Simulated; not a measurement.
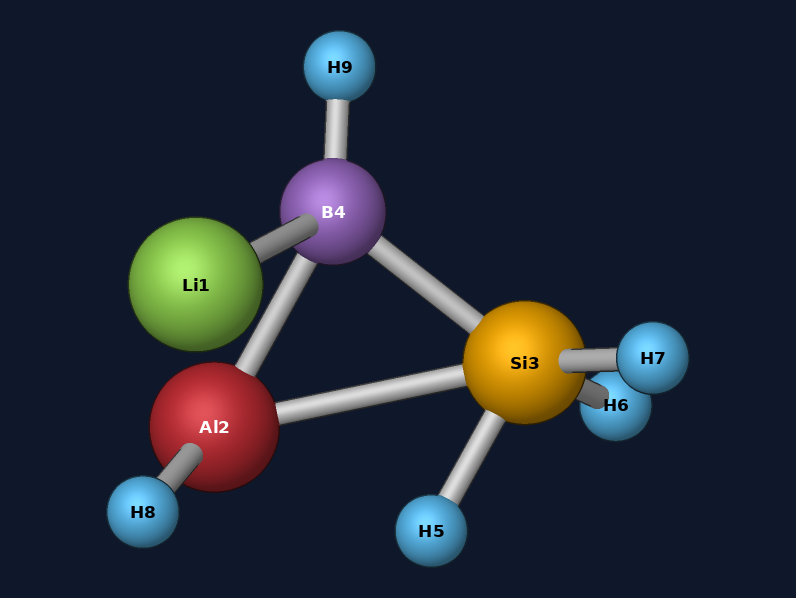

The questions are on Mulliken charges. The computed structure is the end point of a PBE0-D4/def2-TZVP optimisation. No frequency run is at hand to confirm it as a minimum. Level of theory: RKS PBE0-D4/def2-TZVP.

Which atom carries the highest charge (most positive or least negative)?

Li1 (0.71 e).

And the lowest?

B4 (−0.40 e).

Give the Mulliken charges atom by atom.

```tsv
atom	value (e)
Li1	0.71
Al2	−0.14
Si3	0.01
B4	−0.40
H5	0.01
H6	−0.03
H7	−0.04
H8	−0.18
H9	0.04
```

Mulliken values depend strongly on the basis set and can even reverse the polarity of a bond.

The PBE0-D4/def2-TZVP run behind this (9 atoms in its input) took 30 s on 2 threads of Arm Neoverse V1. The host was shared with other jobs. The program was a development build.
